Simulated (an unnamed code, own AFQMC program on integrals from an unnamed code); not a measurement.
# SiGeH (quartet): AFQMC on the coupled-cluster ladder at angle Si1–Ge2–H3 = 139.7°, cc-pVDZ, part 2 of 2

unnamed code, Gaussian basis, and an in-house AFQMC program on its integrals; all values are calculated; cc-pVDZ, frozen cores.

### 12 Free-projection AFQMC, CISD trial on UHF

It reads the integrals that the CCSD(T) run on this determinant wrote.

On the command line:

```
> afqmc ham --method free --trial cisd --walkers 60 --time-step 0.03 --max-blocks 80 --target-error 0.00036 --factor-cut 1e-05 --seed 4543 --times 0,0.3,0.6,1.2,1.8,2.4,3.6,4.8,6 --taylor-order 8
```

What it wrote:

```text
orbitals 31  electrons 6 3  factors 235 of 556
reference energy -2364.74753519 Eh
CCSD correlation -0.15982819 Eh in 14 cycles, weight of the determinant in the CISD state 0.8545
repeat  energy at the last time / Eh  error
    10  -2364.918459  0.002542
    20  -2364.917223  0.001203
    30  -2364.917641  0.000912
    40  -2364.917385  0.000779
    50  -2364.916898  0.000676
    60  -2364.916354  0.000637
    70  -2364.916083  0.000592
    80  -2364.915993  0.000560
time / (1/Eh)  energy / Eh  error  mean overlap
  0.00  -2364.907309  0.000094  1.1693
  0.30  -2364.910513  0.000145  1.1672
  0.60  -2364.912138  0.000129  1.1687
  1.20  -2364.913876  0.000154  1.1662
  1.80  -2364.914501  0.000203  1.1647
  2.40  -2364.915046  0.000259  1.1635
  3.60  -2364.915374  0.000281  1.1787
  4.80  -2364.915575  0.000405  1.1905
  6.00  -2364.915993  0.000560  1.1740
energy -2364.915993 +/- 0.000560 Eh
```

Energy -64352.6425 ± 0.0152 eV. Caveats: remainder of the start not in the error; error above the target.

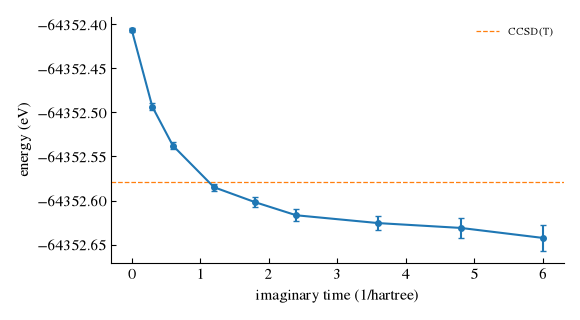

Energy against projection time, with error bars.

### 13 Free-projection AFQMC, single-determinant trial on UHF (settings varied)

It reads the integrals that the CCSD(T) run on this determinant wrote.

On the command line:

```
> afqmc ham --method free --trial hf --walkers 50 --time-step 0.02 --max-blocks 30 --target-error 0.00072 --factor-cut 0.001 --seed 6068 --times 0.0,0.5,1.0,2.0,3.0,4.0 --taylor-order 10
```

What it wrote:

```text
orbitals 31  electrons 6 3  factors 147 of 556
reference energy -2364.74753519 Eh
CCSD correlation -0.15982628 Eh in 14 cycles, weight of the determinant in the CISD state 0.8545
Error: the cluster equations did not converge
```

No energy. The run doesn't count as converged.

### 14 Phaseless AFQMC, first-order trial on UHF (settings varied)

It reads the integrals that the CCSD(T) run on this determinant wrote.

On the command line:

```
> afqmc ham --method phaseless --trial mp1 --walkers 80 --populations 1 --least-time 40 --time-step 0.01 --steps-per-block 10 --equilibration-blocks 30 --max-blocks 200 --target-error 0.00072 --factor-cut 1e-05 --start determinant --seed 4678 --taylor-order 8
```

What it wrote:

```text
orbitals 31  electrons 6 3  factors 235 of 556
reference energy -2364.74753519 Eh
CCSD correlation -0.15982819 Eh in 14 cycles, weight of the determinant in the CISD state 0.8545
energy of the start -2364.871764 Eh
 block  time / (1/Eh)  mean weight  energy / Eh
     1     0.100  1.0023  -2364.874799
     2     0.200  1.0011  -2364.877453
     3     0.300  0.9987  -2364.880066
     4     0.400  0.9999  -2364.882564
     5     0.500  1.0018  -2364.884482
     6     0.600  1.0001  -2364.886465
     7     0.700  1.0003  -2364.889189
     8     0.800  1.0013  -2364.891271
     9     0.900  1.0023  -2364.892382
    10     1.000  0.9984  -2364.894724
    11     1.100  0.9989  -2364.895452
    16     1.600  1.0011  -2364.902482
    21     2.100  1.0024  -2364.901954
    26     2.600  0.9992  -2364.906295
    31     3.100  1.0021  -2364.906957
    36     3.600  0.9980  -2364.909481
    41     4.100  0.9993  -2364.910541
    46     4.600  0.9994  -2364.907000
    51     5.100  0.9975  -2364.908978
    56     5.600  0.9977  -2364.916588
    61     6.100  0.9999  -2364.917264
    66     6.600  0.9978  -2364.916434
    71     7.100  1.0010  -2364.911612
    76     7.600  0.9988  -2364.918894
    81     8.100  1.0002  -2364.910984
    86     8.600  1.0022  -2364.909153
    91     9.100  1.0005  -2364.923593
    96     9.600  1.0014  -2364.921380
   101    10.100  1.0004  -2364.914842
   106    10.600  1.0020  -2364.924353
   111    11.100  1.0017  -2364.918029
   116    11.600  1.0018  -2364.910159
   121    12.100  1.0012  -2364.917839
   126    12.600  1.0021  -2364.915610
   131    13.100  1.0006  -2364.913703
   136    13.600  0.9986  -2364.912234
   141    14.100  0.9987  -2364.915684
   146    14.600  0.9986  -2364.916614
   151    15.100  0.9986  -2364.912187
   156    15.600  1.0008  -2364.906554
   161    16.100  1.0020  -2364.914424
   166    16.600  0.9983  -2364.911685
   171    17.100  0.9993  -2364.913431
   176    17.600  1.0021  -2364.916066
   181    18.100  0.9996  -2364.916654
   186    18.600  0.9989  -2364.911381
   191    19.100  1.0009  -2364.916622
   196    19.600  0.9996  -2364.913462
   201    20.100  1.0024  -2364.912305
   206    20.600  0.9980  -2364.914520
   211    21.100  0.9853  -2364.921994
   216    21.600  1.0038  -2364.915205
   221    22.100  1.0000  -2364.913348
   226    22.600  1.0010  -2364.910917
blocks merged  error / Eh  count
     1  0.000246  200
     2  0.000331  100
     4  0.000436  50
     8  0.000574  25
    16  0.000655  12
energy -2364.914214 +/- 0.000574 Eh
```

Energy -64352.5941 ± 0.0156 eV. The run doesn't count as converged. Caveats: constraint bias not in the error; error not settled.

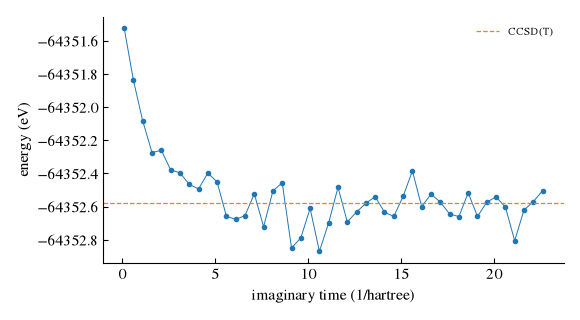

Block energies along the walk.

### 15 Free-projection AFQMC, CISD trial on UHF (settings varied)

It reads the integrals that the CCSD(T) run on this determinant wrote.

On the command line:

```
> afqmc ham --method free --trial cisd --walkers 20 --time-step 0.05 --max-blocks 30 --target-error 0.00072 --factor-cut 1e-05 --seed 9929 --times 0,2,5,8,12 --taylor-order 8
```

What it wrote:

```text
orbitals 31  electrons 6 3  factors 235 of 556
reference energy -2364.74753519 Eh
CCSD correlation -0.15982819 Eh in 14 cycles, weight of the determinant in the CISD state 0.8545
repeat  energy at the last time / Eh  error
    10  -2364.923603  0.011966
    20  -2364.921547  0.009398
    30  -2364.918111  0.006921
time / (1/Eh)  energy / Eh  error  mean overlap
  0.00  -2364.907596  0.000273  1.1741
  2.00  -2364.915879  0.000808  1.1107
  5.00  -2364.913473  0.001585  1.2314
  8.00  -2364.917590  0.002558  1.0355
 12.00  -2364.918111  0.006921  1.3837
energy -2364.918111 +/- 0.006921 Eh
```

Energy -64352.7002 ± 0.1883 eV. The run doesn't count as converged. Caveats: remainder of the start not in the error; phase noise grows fast; error above the target.

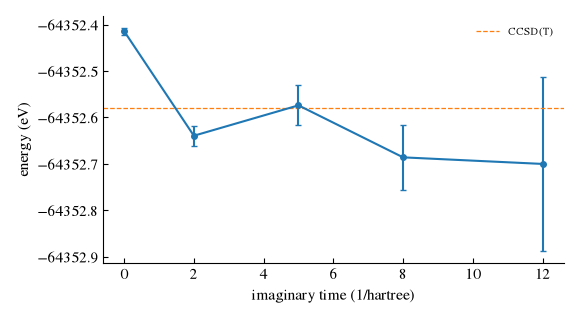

Energy against projection time, with error bars.

### 16 AFQMC on the ladder

On the UHF determinant, counted from CCSDT(Q) (a yardstick, not exact):

```csv
level,energy (eV),from CCSDT(Q) (meV),statistical error (meV)
HF,-64348.0586,+4580.0,
MP2,-64351.4390,+1199.5,
CCSD,-64352.4077,+230.8,
CCSD(T),-64352.5790,+59.5,
CCSDT(Q),-64352.6385,0.0,
"Phaseless AFQMC, single-determinant trial, step 0.005, 120 walkers",-64352.5339,+104.6,40.0
"Free-projection AFQMC, CISD trial, step 0.03, 60 walkers",-64352.6425,-4.0,15.2
```

The functionals' totals stand on their own zeros and serve differences with other points: PBE -64394.986 eV; r2SCAN -64406.435 eV; PBE0 -64397.097 eV; B3LYP -64409.271 eV; wB97M-V -64403.665 eV; B2PLYP -64392.620 eV.

### 17 What came out

What follows sums up all 2 parts.

```
                                                      quantity              value
                                  CCSD(T) on UHF from CCSDT(Q)          +59.5 meV
Phaseless AFQMC, single-determinant trial on UHF from CCSDT(Q)  +104.6 ± 40.0 meV
        Free-projection AFQMC, CISD trial on UHF from CCSDT(Q)    -4.0 ± 15.2 meV
```

What this shows: Free projection has no constraint; at the last time it gives -4.0 ± 15.2 meV, and from a start that isn't spin pure other spins can mix in. Error bars are statistical and leave out the constraint, the time step and what remains of the start.
